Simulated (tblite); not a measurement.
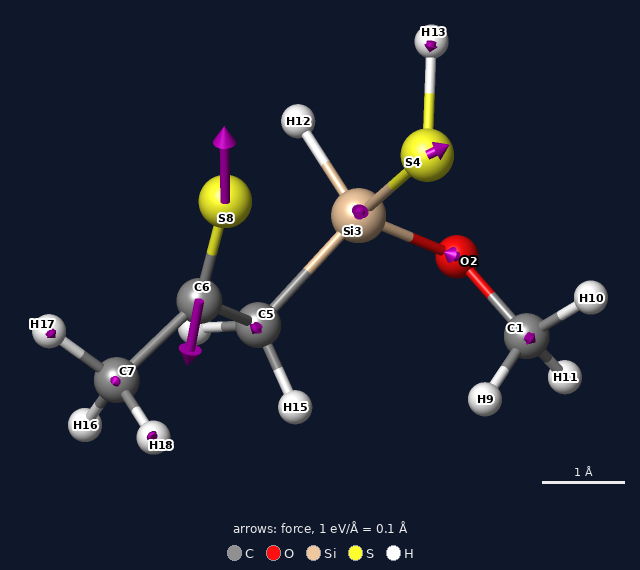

Starting geometry of C₄H₁₀OS₂Si with the computed forces as purple arrows. The picture is a ball-and-stick view, seen at a tilt.

All numbers below come from GFN2-xTB geometry optimisation, gas phase (tblite). 

Question: What follows when this structure is relaxed?

Answer: It isn't relaxed: the largest force vector, on an S atom, is 11.19 eV/Å. The final displacements have little in common with the starting forces (cosine between the two patterns −0.02). The largest move after the best rigid fit is that of an S atom, 2.26 Å. By element the largest moves are S 2.26 Å, H 2.02 Å, O 1.07 Å, C 0.78 Å, Si 0.48 Å. Some distances before and after: S–S 2.616 → 4.326 Å, S–Si 2.950 → 3.522 Å, C–S 1.458 → 1.632 Å, O–Si 1.683 → 1.610 Å. Among the angles between lasting bonds that change: C–O–Si 115.0° → 128.2°, Si–S–H 108.7° → 96.9°, O–Si–C 113.7° → 102.5°. Among other motions, groups turn about C–O by about 130°, O–Si by about 105°, S–Si by about 80°. After 168 geometry steps the energy has fallen by 232.1 kJ/mol. Cost: 1.9 s on 1 thread of Intel(R) Xeon(R) Platinum 8488C (shared host).
